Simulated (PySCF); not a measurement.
# CCl2F (dichlorofluoromethyl radical): levels of theory compared

Wanted: a comparison of 3 runs (UPBE0/STO-3G, UMP2/STO-3G, FCI/STO-3G) of CCl2F (dichlorofluoromethyl radical). 

The calculation is run with PySCF 2.14.0.

8 further runs of the same task are left out: 2 that didn't finish, 6 set aside as unsound or not needed.

## Step 1: Starting point

The species is CCl2F (4 atoms), meant as a doublet with charge 0. SMILES: `F[C](Cl)Cl`. One bond was lengthened or shortened from a relaxed shape.

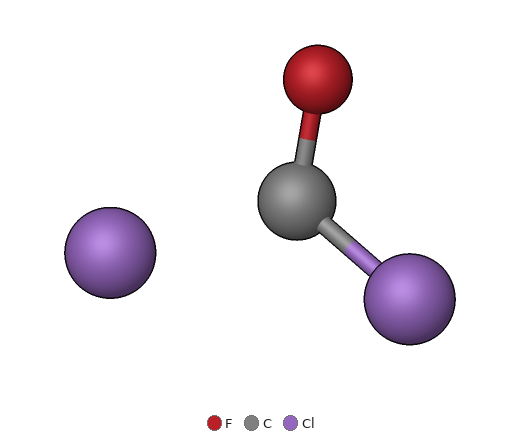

The structure, seen from a chosen angle (fluorine red, carbon grey, chlorine purple).

## Step 2: The energy at UPBE0/STO-3G (run 1)

run.py reads:

```python
from pyscf import gto, dft

mol = gto.Mole()
mol.atom = [
    ('F', (1.385205, 0.210976, 0.674378)),
    ('C', (0.142105, 0.397076, 0.269878)),
    ('Cl', (-0.933800, -1.339900, 0.108000)),
    ('Cl', (-0.000095, 1.539976, -0.991522)),
]
mol.verbose = 4
mol.spin = 1
mol.basis = 'sto-3g'
mol.charge = 0
mol.max_memory = 1860
mol.build()

myscf = dft.UKS(mol, xc='pbe0')
myscf.conv_tol = 1e-10
myscf.grids.level = 5
myscf.kernel()
if not myscf.converged:
    myscf = myscf.newton().run(myscf.mo_coeff, myscf.mo_occ)

etot = myscf.e_tot
print('E = %.10f Eh' % etot)
```

Launch:

```bash
OMP_NUM_THREADS=1 python run.py
```

Log:

```text
PySCF version 2.14.0

[... 52 lines left out ...]
WARN: HOMO -0.178365512247394 >= LUMO -0.178365512247393
[... 50 lines left out ...]
converged SCF energy = -1045.94244405894  <S^2> = 0.75269817  2S+1 = 2.0026964
E = -1045.9424440589 Eh
```

It took 8.1 s on 1 thread of Arm Neoverse V1, shared host; peak memory 0.24 GiB.

## Step 3: The energy at UMP2/STO-3G (run 2)

calc.py reads:

```python
from pyscf import gto, scf, mp

mol = gto.M(
    atom='''
F    1.385205   0.210976   0.674378
C    0.142105   0.397076   0.269878
Cl  -0.933800  -1.339900   0.108000
Cl  -0.000095   1.539976  -0.991522
''',
    basis='sto-3g',
    spin=1,
    verbose=3,
    max_memory=1860,
)

myscf = scf.UHF(mol)
myscf.conv_tol = 1e-10
myscf.kernel()
if not myscf.converged:
    myscf = myscf.newton().run(myscf.mo_coeff, myscf.mo_occ)

pt = mp.MP2(myscf, frozen=12).run()
e_final = pt.e_tot
print('E(%s) = %.9f' % ('MP2', e_final))
```

Launch:

```bash
OMP_NUM_THREADS=1 python calc.py
```

Log:

```text
converged SCF energy = -1044.51657453349  <S^2> = 0.75798769  2S+1 = 2.0079718
E(UMP2) = -1044.60283242163  E_corr = -0.086257888136384
E(SCS-UMP2) = -1044.60613589984  E_corr = -0.0895613663528728
E(MP2) = -1044.602832422
```

Run time: 0.85 s. Hardware: 1 thread of Arm Neoverse V1, shared host; peak memory 0.12 GiB.

## Step 4: The energy at FCI/STO-3G (run 3)

run.py reads:

```python
from pyscf import gto, scf, mcscf

mol = gto.Mole()
mol.atom = [
    ('F', (1.385205, 0.210976, 0.674378)),
    ('C', (0.142105, 0.397076, 0.269878)),
    ('Cl', (-0.933800, -1.339900, 0.108000)),
    ('Cl', (-0.000095, 1.539976, -0.991522)),
]
mol.spin = 1
mol.basis = 'sto-3g'
mol.max_memory = 1860
mol.verbose = 3
mol.charge = 0
mol.build()

mf = scf.ROHF(mol)
mf.conv_tol = 1e-10
mf.kernel()
if not mf.converged:
    mf = mf.newton().run(mf.mo_coeff, mf.mo_occ)

cas = mcscf.CASCI(mf, mf.mo_coeff.shape[-1] - 12, (mol.nelec[0] - 12, mol.nelec[1] - 12))  # full CI above the frozen core
cas.fix_spin_(ss=0.75)
cas.kernel()
e_tot = cas.e_tot
print('Final energy', e_tot)
```

Launch:

```bash
OMP_NUM_THREADS=1 python run.py
```

Log:

```text
converged SCF energy = -1044.51536198964
CASCI E = -1044.63132396013  E(CI) = -112.360784633170  S^2 = 0.7500000
Final energy -1044.631323960128
```

Run time: 71 s. Hardware: 1 thread of Arm Neoverse V1, shared host; peak memory 0.34 GiB.

## Step 5: The series

```tsv
run	level	integration grid	frozen core orbitals	energy (Eh)	dipole moment (D) of the reference	HOMO energy (eV)	LUMO energy (eV)	wall time
1	UPBE0/STO-3G	5	–	-1045.942444	2.06	-5.31	-0.72	8.1 s
2	UMP2/STO-3G	–	12	-1044.602832	1.71	-9.56	4.11	0.85 s
3	FCI/STO-3G	–	12	-1044.631324	1.73	–	–	71 s
```

## Step 6: Results

| quantity | value |
| --- | --- |
| run 3: total energy | -1044.63132 Eh |
| run 3: dipole moment (Hartree–Fock density) | 1.73 D |
| run 3: correlation energy (12 core orbitals frozen) | -116.0 mEh |

**Reading.** Against full CI in this basis: UMP2 +28.5 mEh. In runs 1, 2, 3 the basis is minimal, so the values are rough. All runs together took 80 s, the longest 71 s.
